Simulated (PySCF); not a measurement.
C$_{4}$H$_{4}$O: energy and gradient calculation

The run: energy and gradient calculation of C$_{4}$H$_{4}$O, SMILES C#COC=C. Method and program: HF/STO-3G, RHF (PySCF 2.14.0).

The geometry comes from this level: PBE0-D4/def2-TZVP. Figures and captions count atoms from 1; the log counts them from 0 in places.

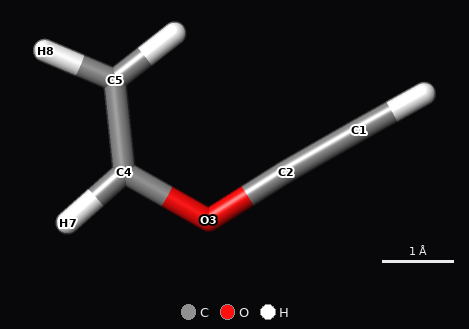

*The input geometry (stick view, seen on its broad side; atoms are numbered from 1 in the order of the input).*

Bond lengths as drawn: C–C 1.20 to 1.32 Å, C–H 1.06 to 1.08 Å and C–O 1.30 to 1.38 Å.

Input (calc.py):
```python
import pyscf.grad
from pyscf import gto

mol = gto.M(
    atom='''
C    0.660200   1.980200   0.871800
C    0.897000   0.967400   0.277900
O    1.206000  -0.111200  -0.369100
C    0.210700  -1.043500  -0.602500
C   -1.047000  -0.935700  -0.221200
H    0.461600   2.882200   1.397400
H    0.630300  -1.876400  -1.148800
H   -1.736800  -1.731900  -0.461900
H   -1.407900  -0.073700   0.325400
''',
    verbose=4,
    basis='sto-3g',
    max_memory=1860,
    spin=0,
)

hf = mol.RHF()
hf.conv_tol = 1e-10
hf.kernel()
if not hf.converged:
    hf = hf.newton().run(hf.mo_coeff, hf.mo_occ)

e_tot = hf.e_tot
print('E(%s) = %.9f' % ('HF', e_tot))
grad = hf.Gradients().kernel()
hf.analyze()
```

Launched with:
```bash
OMP_NUM_THREADS=1 python calc.py
```

Log:
```
PySCF version 2.14.0

[INPUT] num. atoms = 9
[INPUT] num. electrons = 36
[INPUT] charge = 0
[INPUT] spin (= nelec alpha-beta = 2S) = 0
[INPUT] symmetry False subgroup None
[INPUT] Mole.unit = angstrom
[INPUT] Symbol           X                Y                Z      unit          X                Y                Z       unit  Magmom
[INPUT]  1 C      0.660200000000   1.980200000000   0.871800000000 AA    1.247597187438   3.742035671864   1.647463235396 Bohr   0.0
[INPUT]  2 C      0.897000000000   0.967400000000   0.277900000000 AA    1.695084333735   1.828121052904   0.525154890017 Bohr   0.0
[INPUT]  3 O      1.206000000000  -0.111200000000  -0.369100000000 AA    2.279009706225  -0.210137545052  -0.697497912577 Bohr   0.0
[INPUT]  4 C      0.210700000000  -1.043500000000  -0.602500000000 AA    0.398165294446  -1.971929210984  -1.138559990050 Bohr   0.0
[INPUT]  5 C     -1.047000000000  -0.935700000000  -0.221200000000 AA   -1.978543252420  -1.768216734756  -0.418007418754 Bohr   0.0
[INPUT]  6 H      0.461600000000   2.882200000000   1.397400000000 AA    0.872297579099   5.446568636221   2.640703286467 Bohr   0.0
[INPUT]  7 H      0.630300000000  -1.876400000000  -1.148800000000 AA    1.191094376313  -3.545882100134  -2.170917371900 Bohr   0.0
[INPUT]  8 H     -1.736800000000  -1.731900000000  -0.461900000000 AA   -3.282076333145  -3.272816675134  -0.872864496937 Bohr   0.0
[INPUT]  9 H     -1.407900000000  -0.073700000000   0.325400000000 AA   -2.660545410775  -0.139272815380   0.614916880933 Bohr   0.0

nuclear repulsion = 147.090830785251
number of shells = 19
number of NR pGTOs = 87
number of NR cGTOs = 29
basis = sto-3g
ecp = {}

******** <class 'pyscf.scf.hf.RHF'> ********
method = RHF
initial guess = minao
damping factor = 0
level_shift factor = 0
DIIS = <class 'pyscf.scf.diis.CDIIS'>
diis_start_cycle = 1
diis_space = 8
diis_damp = 0
SCF conv_tol = 1e-10
SCF conv_tol_grad = None
SCF max_cycles = 50
direct_scf = True
direct_scf_tol = 1e-13
Set gradient conv threshold to 1e-05
Initial guess from minao.
init E= -226.97258250357
  HOMO = -0.169438782807764  LUMO = 0.192971467599758  gap/eV = 9.86169
cycle= 1 E= -225.577341220168  delta_E=  1.4  |g|= 0.374  |ddm|= 4.21
  HOMO = -0.260137069975672  LUMO = 0.282927806105113  gap/eV = 14.77755
cycle= 2 E= -225.621813205238  delta_E= -0.0445  |g|= 0.152  |ddm|= 0.608
  HOMO = -0.269069061941318  LUMO = 0.30397682239691  gap/eV = 15.59337
cycle= 3 E= -225.627616103896  delta_E= -0.0058  |g|= 0.0613  |ddm|= 0.218
  HOMO = -0.274766026942255  LUMO = 0.302353295531356  gap/eV = 15.70422
cycle= 4 E= -225.628863796188  delta_E= -0.00125  |g|= 0.0204  |ddm|= 0.0962
  HOMO = -0.273931432902831  LUMO = 0.302488696503856  gap/eV = 15.68519
cycle= 5 E= -225.628992976756  delta_E= -0.000129  |g|= 0.00405  |ddm|= 0.0241
  HOMO = -0.273858995571517  LUMO = 0.302861955734816  gap/eV = 15.69338
cycle= 6 E= -225.629004951045  delta_E= -1.2e-05  |g|= 0.00153  |ddm|= 0.00959
  HOMO = -0.274009221226427  LUMO = 0.303008968016357  gap/eV = 15.70146
cycle= 7 E= -225.629007297874  delta_E= -2.35e-06  |g|= 0.00074  |ddm|= 0.00404
  HOMO = -0.274112340484944  LUMO = 0.302983429530526  gap/eV = 15.70358
cycle= 8 E= -225.629008111609  delta_E= -8.14e-07  |g|= 0.000293  |ddm|= 0.00283
  HOMO = -0.274098963157248  LUMO = 0.302972467570512  gap/eV = 15.70291
cycle= 9 E= -225.629008265888  delta_E= -1.54e-07  |g|= 5.58e-05  |ddm|= 0.00161
  HOMO = -0.274097962569821  LUMO = 0.302976932342029  gap/eV = 15.70301
cycle= 10 E= -225.629008269336  delta_E= -3.45e-09  |g|= 1.41e-05  |ddm|= 0.000227
  HOMO = -0.274099946841778  LUMO = 0.302974842359721  gap/eV = 15.70300
cycle= 11 E= -225.62900826948  delta_E= -1.44e-10  |g|= 2.68e-06  |ddm|= 4.56e-05
  HOMO = -0.274100035988313  LUMO = 0.302975212147822  gap/eV = 15.70302
cycle= 12 E= -225.629008269483  delta_E= -2.84e-12  |g|= 5.56e-07  |ddm|= 6.8e-06
  HOMO = -0.274100044972977  LUMO = 0.302975246483012  gap/eV = 15.70302
```

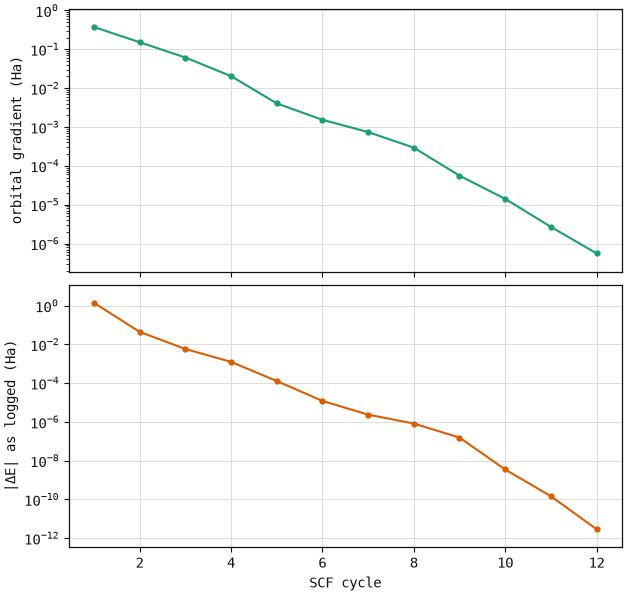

*Convergence of the self-consistent field: orbital gradient and size of the energy change against the SCF cycle.*

The residual falls at every step.

```
Extra cycle  E= -225.629008269484  delta_E= -6.82e-13  |g|= 2.8e-07  |ddm|= 9.83e-07
converged SCF energy = -225.629008269484
E(HF) = -225.629008269

******** <class 'pyscf.grad.rhf.Gradients'> for <class 'pyscf.scf.hf.RHF'> ********
unit = Eh/Bohr
--------------- RHF gradients ---------------
         x                y                z
0 C    -0.0174135103     0.0674661020     0.0399949411
1 C     0.0376105169    -0.1258275343    -0.0759019472
2 O    -0.0413099534     0.0432098223     0.0333877534
3 C     0.0300676462     0.0003162388    -0.0075932900
4 C    -0.0120222444     0.0073987877     0.0069838958
5 H    -0.0001335513     0.0005870091     0.0003402809
6 H     0.0010791182     0.0065564517     0.0031744843
7 H     0.0015970349    -0.0032207998    -0.0021070059
8 H     0.0005249432     0.0035139227     0.0017208876
----------------------------------------------
**** SCF Summaries ****
Total Energy =                        -225.629008269483506
Nuclear Repulsion Energy =             147.090830785251114
One-electron Energy =                 -599.091276060047562
Two-electron Energy =                  226.371437005312941
Two-electron Coulomb Energy =          256.835983237901360
DFT Exchange-Correlation Energy =      -30.464546232588418
HOMO-LUMO gap [eV] =                    15.703018518412909
**** MO energy ****
MO #1   energy= -20.3724743382315  occ= 2
MO #2   energy= -11.1119960093329  occ= 2
MO #3   energy= -11.0639928116183  occ= 2
MO #4   energy= -11.0279290220175  occ= 2
MO #5   energy= -10.9829335059518  occ= 2
MO #6   energy= -1.39243648682775  occ= 2
MO #7   energy= -1.00295532467203  occ= 2
MO #8   energy= -0.948852983876995 occ= 2
MO #9   energy= -0.800376249535764 occ= 2
MO #10  energy= -0.664104566296762 occ= 2
MO #11  energy= -0.646715111476752 occ= 2
MO #12  energy= -0.621241808760574 occ= 2
MO #13  energy= -0.567976709499611 occ= 2
MO #14  energy= -0.511796666508922 occ= 2
MO #15  energy= -0.500998091632112 occ= 2
MO #16  energy= -0.360151889455721 occ= 2
MO #17  energy= -0.323169092338505 occ= 2
MO #18  energy= -0.274100044972977 occ= 2
MO #19  energy= 0.302975246483012  occ= 0
MO #20  energy= 0.3934825055472    occ= 0
MO #21  energy= 0.431227095104833  occ= 0
MO #22  energy= 0.503873899017682  occ= 0
MO #23  energy= 0.582090129743761  occ= 0
MO #24  energy= 0.662650554109622  occ= 0
MO #25  energy= 0.689304149757768  occ= 0
MO #26  energy= 0.771218524613983  occ= 0
MO #27  energy= 0.908541361080655  occ= 0
MO #28  energy= 1.00502609348345   occ= 0
MO #29  energy= 1.52349996439521   occ= 0
 ** Mulliken pop on meta-lowdin orthogonal AOs  **
 ** Mulliken pop  **
pop of  0 C 1s            1.99988
pop of  0 C 2s            1.01801
pop of  0 C 2px           1.00627
pop of  0 C 2py           1.04271
pop of  0 C 2pz           1.08446
pop of  1 C 1s            1.99992
pop of  1 C 2s            0.98312
pop of  1 C 2px           1.03515
pop of  1 C 2py           0.95253
pop of  1 C 2pz           0.97561
pop of  2 O 1s            1.99988
pop of  2 O 2s            1.61204
pop of  2 O 2px           1.54111
pop of  2 O 2py           1.26396
pop of  2 O 2pz           1.68393
pop of  3 C 1s            1.99986
pop of  3 C 2s            1.02814
pop of  3 C 2px           0.94479
pop of  3 C 2py           0.92214
pop of  3 C 2pz           1.01864
pop of  4 C 1s            1.99982
pop of  4 C 2s            1.02141
pop of  4 C 2px           1.01570
pop of  4 C 2py           1.03874
pop of  4 C 2pz           1.05260
pop of  5 H 1s            0.91868
pop of  6 H 1s            0.94655
pop of  7 H 1s            0.94919
pop of  8 H 1s            0.94514
 ** Mulliken atomic charges  **
charge of    0C =     -0.15134
charge of    1C =      0.05367
charge of    2O =     -0.10092
charge of    3C =      0.08642
charge of    4C =     -0.12828
charge of    5H =      0.08132
charge of    6H =      0.05345
charge of    7H =      0.05081
charge of    8H =      0.05486
Dipole moment(X, Y, Z, Debye): -1.02736, -0.51152, -0.00388
```

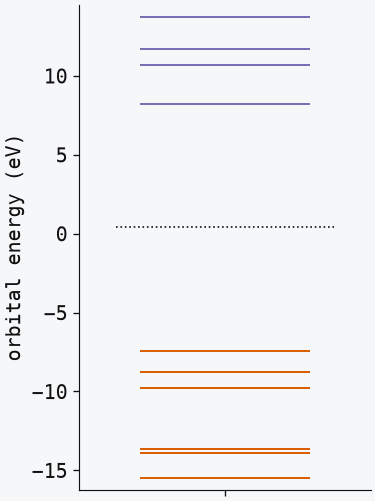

*Orbital energies near the frontier; the dotted line parts filled from empty levels, and levels within 0.02 eV of each other stand side by side.*

Highest filled −7.46 eV, lowest empty 8.24 eV, 15.70 eV apart.

Results in brief:

| quantity | value |
| --- | --- |
| outcome | converged |
| total energy | −225.629008 hartree |
| basis functions | 29 |
| largest force | 7.800 eV/Å |
| HOMO | −7.46 eV |
| LUMO | 8.24 eV |
| dipole moment | 1.15 D |
| hardware | 1 thread of Arm Neoverse V1, 24 GiB of memory available, shared host |
| wall time | 1.5 s |
| peak memory | 0.12 GiB |
